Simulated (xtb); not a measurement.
Geometry relaxation, with input and output: AlBSiH$_{3}$SF (part 1 of 4)

AlBSiH$_{3}$SF, SMILES F[B]1[AlH][SiH2]S1, computed with GFN2-xTB (xtb 6.7.1).

The geometry: force field.

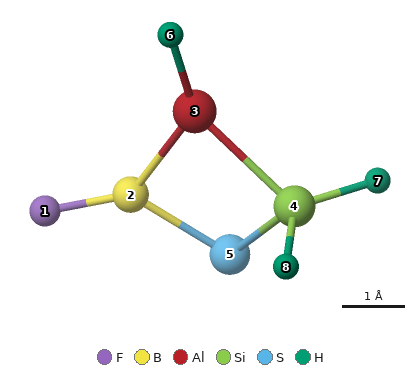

*The structure as given in the input (ball-and-stick view, seen at a tilt; atoms are numbered from 1 in the order of the input). Sticks mark near contacts.*

Bond lengths as drawn: Al–B 2.09 Å, Al–H 1.63 Å, Al–Si 2.22 Å, B–F 1.41 Å, B–S 1.94 Å, H–Si 1.44 to 1.48 Å and S–Si 2.16 Å.

### The input (mol.coord)
```
$coord
     -3.067781390717      3.459710588965      3.103308241860  f
     -1.616471727005      2.432266495006      1.124953961990  b
      1.850986739071      0.548776466591      1.326776712100  al
      0.366417895565     -1.779555091560     -1.840215300161  si
     -2.311324023030      1.259502462063     -2.271072856575  s
      4.038155755713      0.139650760610      3.447427369155  h
      1.923930167481     -2.117249150031     -4.040612399675  h
     -1.009869641000     -4.051005893360     -0.956012446448  h
$end
```

### File .CHRG
```
0
```

### File .UHF
```
0
```

Command:
```bash
xtb --ohess --json -P 1 -- mol.coord > out.txt
```

### The program's output
```
* xtb version 6.7.1
   ID    Z sym.   atoms
    1    9 f      1
    2    5 b      2
    3   13 al     3
    4   14 si     4
    5   16 s      5
    6    1 h      6-8

           -------------------------------------------------
          |                Calculation Setup                |
           -------------------------------------------------

          program call               : xtb --ohess --json -P 1 -- mol.coord
          coordinate file            : mol.coord
          omp threads                :                     1

molecular fragmentation (1/2 indicates fragments):
11111211
# atoms in fragment 1/2:     7     1
 fragment masses (1/2) :      118.96        1.01
CMA distance (Bohr)    :   6.042
constraining FC (au)   :  0.0500

           -------------------------------------------------
          |                 G F N 2 - x T B                 |
           -------------------------------------------------

      * Hamiltonian:
        H0-scaling (s, p, d)           1.850000    2.230000    2.230000
        zeta-weighting                 0.500000
      * Dispersion:
        s8                             2.700000
        a1                             0.520000
        a2                             5.000000
        s9                             5.000000
      * Repulsion:
        kExp                           1.500000    1.000000
        rExp                           1.000000
      * Coulomb:
        alpha                          2.000000
        third order                    shell-resolved
        anisotropic                    true
        a3                             3.000000
        a5                             4.000000
        cn-shift                       1.200000
        cn-exp                         4.000000
        max-rad                        5.000000

          ...................................................
          :                      SETUP                      :
          :.................................................:
          :  # basis functions                  41          :
          :  # atomic orbitals                  38          :
          :  # shells                           16          :
          :  # electrons                        26          :
          :  max. iterations                   250          :
          :  Hamiltonian                  GFN2-xTB          :
          :  restarted?                      false          :
          :  GBSA solvation                  false          :
          :  PC potential                    false          :
          :  electronic temp.          300.0000000     K    :
          :  accuracy                    1.0000000          :
          :  -> integral cutoff          0.2500000E+02      :
          :  -> integral neglect         0.1000000E-07      :
          :  -> SCF convergence          0.1000000E-05 Eh   :
          :  -> wf. convergence          0.1000000E-03 e    :
          :  Broyden damping             0.4000000          :
          :  net charge                          0          :
          :  unpaired electrons                  0          :
          ...................................................

 iter      E             dE          RMSdq      gap      omega  full diag
   1    -13.2209035 -0.132209E+02  0.165E+01    1.39       0.0  T
   2    -13.1498211  0.710825E-01  0.118E+01    0.82       1.0  T
   3    -13.2594766 -0.109656E+00  0.946E+00    1.74       1.0  T
   4    -13.5792669 -0.319790E+00  0.563E+00    1.84       1.0  T
   5    -13.5962249 -0.169580E-01  0.261E+00    1.92       1.0  T
   6    -13.5965735 -0.348624E-03  0.188E+00    1.97       1.0  T
   7    -13.5988250 -0.225149E-02  0.597E-01    2.01       1.0  T
   8    -13.5993694 -0.544434E-03  0.209E-01    1.98       1.0  T
   9    -13.5994013 -0.318382E-04  0.136E-01    1.99       1.0  T
  10    -13.5994096 -0.830781E-05  0.705E-02    1.99       1.0  T
  11    -13.5994107 -0.112018E-05  0.216E-02    1.98       1.6  T
  12    -13.5994110 -0.299518E-06  0.116E-02    1.98       3.0  T
  13    -13.5994111 -0.928101E-07  0.658E-03    1.98       5.4  T
  14    -13.5994112 -0.680914E-07  0.219E-03    1.98      16.2  T
  15    -13.5994112 -0.181723E-08  0.883E-04    1.98      40.1  T
  16    -13.5994112 -0.364771E-09  0.299E-04    1.98     118.2  T

   *** convergence criteria satisfied after 16 iterations ***

         #    Occupation            Energy/Eh            Energy/eV
      -------------------------------------------------------------
         1        2.0000           -0.8021926             -21.8288
       ...           ...                  ...                  ...
         7        2.0000           -0.5024648             -13.6728
         8        2.0000           -0.4674525             -12.7200
         9        2.0000           -0.4525654             -12.3149
        10        2.0000           -0.4338714             -11.8062
        11        2.0000           -0.4022707             -10.9463
        12        2.0000           -0.3825482             -10.4097
        13        2.0000           -0.3648323              -9.9276 (HOMO)
        14                         -0.2919063              -7.9432 (LUMO)
        15                         -0.2596969              -7.0667
        16                         -0.2282101              -6.2099
        17                         -0.2179638              -5.9311
        18                         -0.2094906              -5.7005
       ...                                ...                  ...
        38                          1.8225112              49.5931
      -------------------------------------------------------------
                  HL-Gap            0.0729260 Eh            1.9844 eV
             Fermi-level           -0.3283693 Eh           -8.9354 eV

 SCC (total)                   0 d,  0 h,  0 min,  0.006 sec
 SCC setup                      ...        0 min,  0.000 sec (  0.887%)
 Dispersion                     ...        0 min,  0.000 sec (  0.414%)
 classical contributions        ...        0 min,  0.000 sec (  0.129%)
 integral evaluation            ...        0 min,  0.001 sec ( 17.247%)
 iterations                     ...        0 min,  0.003 sec ( 53.482%)
 molecular gradient             ...        0 min,  0.002 sec ( 27.007%)
 printout                       ...        0 min,  0.000 sec (  0.741%)

         :::::::::::::::::::::::::::::::::::::::::::::::::::::
         ::                     SUMMARY                     ::
         :::::::::::::::::::::::::::::::::::::::::::::::::::::
         :: total energy             -13.526516788404 Eh    ::
         :: gradient norm              0.124816750200 Eh/a0 ::
         :: HOMO-LUMO gap              1.984418261865 eV    ::
         ::.................................................::
         :: SCC energy               -13.599406679681 Eh    ::
         :: -> isotropic ES            0.067012049299 Eh    ::
         :: -> anisotropic ES          0.003146110765 Eh    ::
         :: -> anisotropic XC         -0.011379881963 Eh    ::
         :: -> dispersion             -0.005684654728 Eh    ::
         :: repulsion energy           0.072889891277 Eh    ::
         :: add. restraining           0.000000000000 Eh    ::
         :: total charge              -0.000000000000 e     ::
         :::::::::::::::::::::::::::::::::::::::::::::::::::::

      -----------------------------------------------------------
     |                   =====================                   |
     |                        A N C O P T                        |
     |                   =====================                   |
     |               Approximate Normal Coordinate               |
     |                Rational Function Optimizer                |
      -----------------------------------------------------------
      -----------------------------------------------------------
     |                   =====================                   |
     |                        A N C O P T                        |
     |                   =====================                   |
     |               Approximate Normal Coordinate               |
     |                Rational Function Optimizer                |
      -----------------------------------------------------------

          ...................................................
          :                      SETUP                      :
          :.................................................:
          :   optimization level            normal          :
          :   max. optcycles                   200          :
          :   ANC micro-cycles                  20          :
          :   degrees of freedom                18          :
          :.................................................:
          :   RF solver                   davidson          :
          :   write xtbopt.log                true          :
          :   linear?                        false          :
          :   energy convergence         0.5000000E-05 Eh   :
          :   grad. convergence          0.1000000E-02 Eh/α :
          :   maxmium RF displ.          1.0000000          :
          :   Hlow (freq-cutoff)         0.1000000E-01      :
          :   Hmax (freq-cutoff)         5.0000000          :
          :   S6 in model hess.         20.0000000          :
          ...................................................

generating ANC from exact Hessian ...
Using Lindh-Hessian (1995)
 Shifting diagonal of input Hessian by    1.0114729873496958E-002
 Lowest  eigenvalues of input Hessian
    0.000000    0.010000    0.000000    0.000000    0.000000    0.000000
    0.000000    0.011049    0.012735    0.013537    0.014669    0.017862
    0.018064    0.021119    0.033422    0.057412    0.104456    0.182627
 Highest eigenvalues
    0.193133    0.329299    0.447285    0.457928    0.635612    1.240246

........................................................................
.............................. CYCLE    1 ..............................
........................................................................

 iter      E             dE          RMSdq      gap      omega  full diag
   1    -13.5994112 -0.135994E+02  0.987E-05    1.98       0.0  T
   2    -13.5994112  0.303579E-11  0.767E-05    1.98     461.0  T
   3    -13.5994112 -0.978595E-11  0.561E-05    1.98     630.6  T
     SCC iter.                  ...        0 min,  0.001 sec
     gradient                   ...        0 min,  0.002 sec
 * total energy  :   -13.5265168 Eh     change       -0.7542944E-10 Eh
   gradient norm :     0.1248055 Eh/α   predicted     0.0000000E+00 (-100.00%)
   displ. norm   :     0.6127836 α      lambda       -0.6060341E-01
   maximum displ.:     0.3062421 α      in ANC's #12, #6, #11, ...

........................................................................
.............................. CYCLE    2 ..............................
........................................................................

 iter      E             dE          RMSdq      gap      omega  full diag
   1    -13.6023590 -0.136024E+02  0.191E+00    2.17       0.0  T
   2    -13.6049926 -0.263356E-02  0.135E+00    1.99       1.0  T
   3    -13.6050139 -0.213385E-04  0.104E+00    2.05       1.0  T
   4    -13.6037682  0.124574E-02  0.745E-01    1.96       1.0  T
   5    -13.6051436 -0.137545E-02  0.259E-01    2.07       1.0  T
   6    -13.6052694 -0.125758E-03  0.140E-01    2.04       1.0  T
   7    -13.6053089 -0.394983E-04  0.724E-02    2.05       1.0  T
   8    -13.6053063  0.264138E-05  0.505E-02    2.05       1.0  T
   9    -13.6053122 -0.592874E-05  0.166E-02    2.05       2.1  T
  10    -13.6053127 -0.525326E-06  0.633E-03    2.05       5.6  T
  11    -13.6053128 -0.406224E-07  0.224E-03    2.05      15.8  T
  12    -13.6053128 -0.245874E-08  0.119E-03    2.05      29.7  T
  13    -13.6053128 -0.149791E-08  0.334E-04    2.05     106.0  T
  14    -13.6053128 -0.681215E-10  0.148E-04    2.05     238.4  T
     SCC iter.                  ...        0 min,  0.002 sec
     gradient                   ...        0 min,  0.002 sec
 * total energy  :   -13.5519900 Eh     change       -0.2547320E-01 Eh
   gradient norm :     0.0641959 Eh/α   predicted    -0.4168011E-01 (  63.62%)
   displ. norm   :     0.6240914 α      lambda       -0.2176907E-01
   maximum displ.:     0.4296799 α      in ANC's #6, #3, #5, ...

........................................................................
.............................. CYCLE    3 ..............................
........................................................................

 iter      E             dE          RMSdq      gap      omega  full diag
   1    -13.6167732 -0.136168E+02  0.212E+00    2.47       0.0  T
   2    -13.6171106 -0.337455E-03  0.162E+00    2.45       1.0  T
   3    -13.6165077  0.602942E-03  0.721E-01    2.50       1.0  T
   4    -13.6171546 -0.646890E-03  0.442E-01    2.46       1.0  T
   5    -13.6172901 -0.135538E-03  0.153E-01    2.48       1.0  T
   6    -13.6172430  0.471383E-04  0.173E-01    2.47       1.0  T
   7    -13.6173353 -0.923349E-04  0.367E-02    2.48       1.0  T
   8    -13.6173347  0.641014E-06  0.220E-02    2.48       1.6  T
   9    -13.6173358 -0.109494E-05  0.103E-02    2.48       3.4  T
  10    -13.6173357  0.131269E-07  0.646E-03    2.48       5.5  T
  11    -13.6173358 -0.367796E-07  0.133E-03    2.48      26.5  T
  12    -13.6173358 -0.899774E-09  0.399E-04    2.48      88.7  T
  13    -13.6173358 -0.905942E-13  0.163E-04    2.48     216.7  T
     SCC iter.                  ...        0 min,  0.002 sec
     gradient                   ...        0 min,  0.002 sec
 * total energy  :   -13.5663632 Eh     change       -0.1437323E-01 Eh
   gradient norm :     0.0431871 Eh/α   predicted    -0.1512396E-01 (   5.22%)
   displ. norm   :     0.4971905 α      lambda       -0.1075325E-01
   maximum displ.:     0.2004083 α      in ANC's #1, #8, #5, ...

........................................................................
.............................. CYCLE    4 ..............................
........................................................................
```

Time and hardware: the xtb run behind this (8 atoms in its input) took 0.3 s of wall time on one thread of Intel Xeon 6975P-C (Granite Rapids). The host was shared with other jobs.
